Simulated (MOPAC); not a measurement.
**PM3 run of CH4ClFSeSi (SMILES C[Se][SiH](F)Cl)**

Wanted: a structure relaxation of CH4ClFSeSi. 

The results are computed with MOPAC 23.2.5.

7 further runs of the same task are left out: 7 set aside as unsound or not needed.

## (1) The structure to begin with

The species is CH4ClFSeSi (9 atoms), meant as a singlet with charge 0. SMILES: `C[Se][SiH](F)Cl`. All atoms were displaced at random from a relaxed shape. The run starts from this shape.

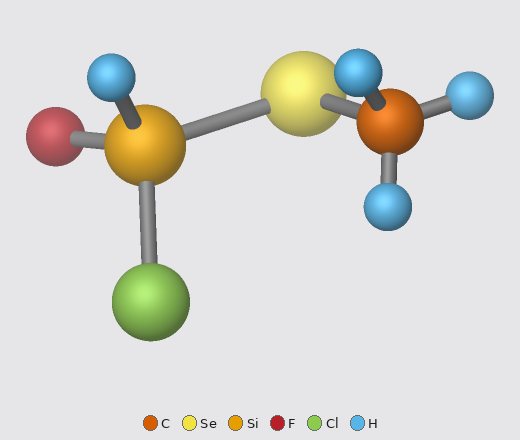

Viewed from a chosen angle; carbon orange, selenium yellow, silicon amber, fluorine red, chlorine green, hydrogen blue.

## (2) A structure relaxation at PM3

input.mop

```
CYCLES=300 PRECISE DISP GRADIENTS GNORM=0.01 EF PM3 THREADS=1 AUX(PRECISION=6)
CH4ClFSeSi optimise
C[Se][SiH](F)Cl
C     -0.632560 +1    -0.950644 +1    -1.138618 +1
Se     1.112810 +1    -0.977387 +1    -0.220189 +1
Si     0.668185 +1     0.775623 +1     1.128263 +1
F      1.977144 +1     1.057436 +1     1.987795 +1
Cl     0.200989 +1     2.462889 +1     0.052674 +1
H     -0.610453 +1    -1.796722 +1    -1.789806 +1
H     -1.433265 +1    -1.080168 +1    -0.386450 +1
H     -0.731318 +1    -0.029809 +1    -1.679093 +1
H     -0.477993 +1     0.533836 +1     2.060734 +1
```

Run with:

```console
$ mopac input.mop
```

input.out:

```text
MOPAC v23.2.5
PM3 CALCULATION RESULTS
[...]
 *  GNORM      - EXIT WHEN GRADIENT NORM DROPS BELOW 0.010
[...]
           Empirical Formula: C H4 Se Si F Cl  =     9 atoms
      MOLECULAR POINT GROUP   :   C1
[...]
 CYCLE:     1 TIME:   0.008 TIME LEFT:  2.00D  GRAD.:    73.029 HEAT: -135.3034
[...]
 CYCLE:    92 TIME:   0.000 TIME LEFT:  2.00D  GRAD.:     0.008 HEAT: -140.7556
[...]
     SCF FIELD WAS ACHIEVED
[...]
                              SUM =       -140.75564 KCAL/MOL = FINAL HEAT OF FORMATION
          TOTAL ENERGY            =      -1208.48118 EV
          ELECTRONIC ENERGY       =      -3069.64281 EV
          CORE-CORE REPULSION     =       1861.16163 EV
          COSMO AREA              =        146.99 SQUARE ANGSTROMS
          COSMO VOLUME            =        142.11 CUBIC ANGSTROMS
          GRADIENT NORM           =          0.00769          =       0.00256 PER ATOM
          IONIZATION POTENTIAL    =          9.152916 EV
          HOMO LUMO ENERGIES (EV) =         -9.153 -2.348
          NO. OF FILLED LEVELS    =         16
          MOLECULAR WEIGHT        =        177.5395         POINT GROUP:  C1
[...]
                             CARTESIAN COORDINATES
   1    C       -0.677578692    -1.482180229    -0.881685530
   2   Se        1.105184851    -0.754387945    -0.607328780
   3   Si        0.569738723     0.893771719     1.077363851
   4    F        1.685960514     0.873680290     2.194638019
   5   Cl        0.638855226     2.797514287     0.282011708
   6    H       -0.578173030    -2.558324303    -1.039128816
   7    H       -1.326335925    -1.308122904    -0.021036262
   8    H       -1.135601245    -1.037936696    -1.766255627
   9    H       -0.803067007     0.582148705     1.581933111
           Empirical Formula: C H4 Se Si F Cl  =     9 atoms
      MOLECULAR POINT GROUP   :   C1
[...]
              NET ATOMIC CHARGES AND DIPOLE CONTRIBUTIONS
  ATOM NO.   TYPE          CHARGE      No. of ELECS.   s-Pop       p-Pop
    1          C          -0.232598        4.2326     1.15859     3.07401
    2         Se          -0.197738        6.1977     1.90611     4.29162
    3         Si           0.855474        3.1445     0.95198     2.19255
    4          F          -0.261174        7.2612     1.58752     5.67366
    5         Cl          -0.277581        7.2776     1.97112     5.30646
    6          H           0.086053        0.9139     0.91395
    7          H           0.071192        0.9288     0.92881
    8          H           0.080253        0.9197     0.91975
    9          H          -0.123880        1.1239     1.12388
 DIPOLE           X         Y         Z       TOTAL
 POINT-CHG.    -1.571    -1.032     0.801     2.043
 HYBRID        -0.990    -0.079     0.586     1.153
 SUM           -2.561    -1.111     1.387     3.117
[...]
 * JOB ENDED NORMALLY *
[...]
```

It took 0.42 s on 1 thread of Arm Neoverse N1, shared host.

The path in brief:

| step | energy from the first frame kept (eV) | largest force (eV/Å) |
| --- | --- | --- |
| 0 | 0.0000 | 1.9350 |
| 4 | -0.1852 | 0.4406 |
| 8 | -0.2027 | 0.2654 |
| 12 | -0.2083 | 0.0512 |
| 16 | -0.2096 | 0.0588 |
| 20 | -0.2111 | 0.0389 |
| 24 | -0.2130 | 0.0136 |
| 28 | -0.2132 | 0.0201 |
| 32 | -0.2160 | 0.1171 |
| 36 | -0.2234 | 0.1962 |
| 40 | -0.2272 | 0.0649 |
| 44 | -0.2306 | 0.0505 |
| 48 | -0.2321 | 0.0341 |
| 52 | -0.2324 | 0.0097 |
| 56 | -0.2324 | 0.0099 |
| 60 | -0.2326 | 0.0414 |
| 64 | -0.2337 | 0.0341 |
| 68 | -0.2346 | 0.0703 |
| 72 | -0.2356 | 0.0169 |
| 76 | -0.2360 | 0.1000 |
| 80 | -0.2363 | 0.0173 |
| 84 | -0.2364 | 0.0113 |
| 88 | -0.2364 | 0.0107 |
| 91 | -0.2364 | 0.0002 |

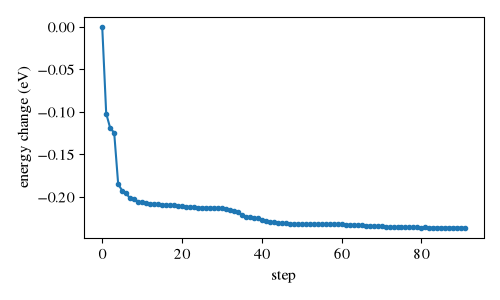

Energy along the run.

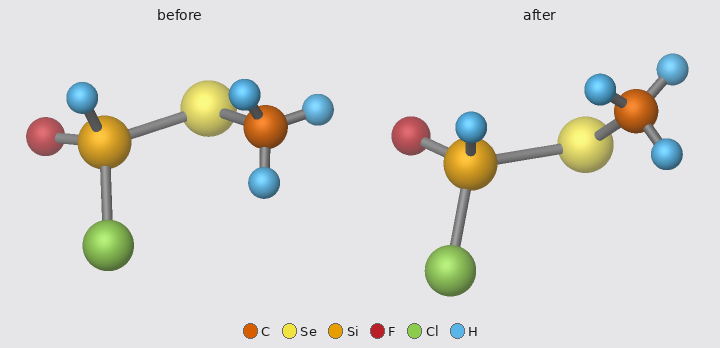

Before and after, at one scale.

After the run. Bond lengths: C1–Se2 1.945 Å, Se2–Si3 2.417 Å, Si3–F4 1.579 Å, Si3–Cl5 2.064 Å, C1–H6 1.092 Å, C1–H7 1.092 Å, C1–H8 1.091 Å, Si3–H9 1.495 Å. Some angles: C1–Se2–Si3 98.7°, Se2–Si3–F4 109.1°, Se2–Si3–Cl5 110.7°, F4–Si3–Cl5 105.1°, Se2–C1–H6 107.8°, Se2–C1–H7 112.0°, Se2–C1–H8 110.3°, Se2–Si3–H9 107.2°, F4–Si3–H9 114.0°, Cl5–Si3–H9 110.7°.

## (3) Summary of results

Level: PM3.

| quantity | value |
| --- | --- |
| total energy at the end | -44.41086 Eh |
| dipole moment | 3.12 D |
| HOMO energy | -9.15 eV |
| LUMO energy | -2.35 eV |
| HOMO–LUMO gap | 6.81 eV |
| heat of formation | -140.8 kcal/mol |

**Reading.** At the final geometry: Bond lengths: C1–Se2 1.945 Å, Se2–Si3 2.417 Å, Si3–F4 1.579 Å, Si3–Cl5 2.064 Å, C1–H6 1.092 Å, C1–H7 1.092 Å, C1–H8 1.091 Å, Si3–H9 1.495 Å. Some angles: C1–Se2–Si3 98.7°, Se2–Si3–F4 109.1°, Se2–Si3–Cl5 110.7°, F4–Si3–Cl5 105.1°, Se2–C1–H6 107.8°, Se2–C1–H7 112.0°, Se2–C1–H8 110.3°, Se2–Si3–H9 107.2°, F4–Si3–H9 114.0°, Cl5–Si3–H9 110.7°. The optimisation took 91 steps and changed the energy by -0.236 eV.
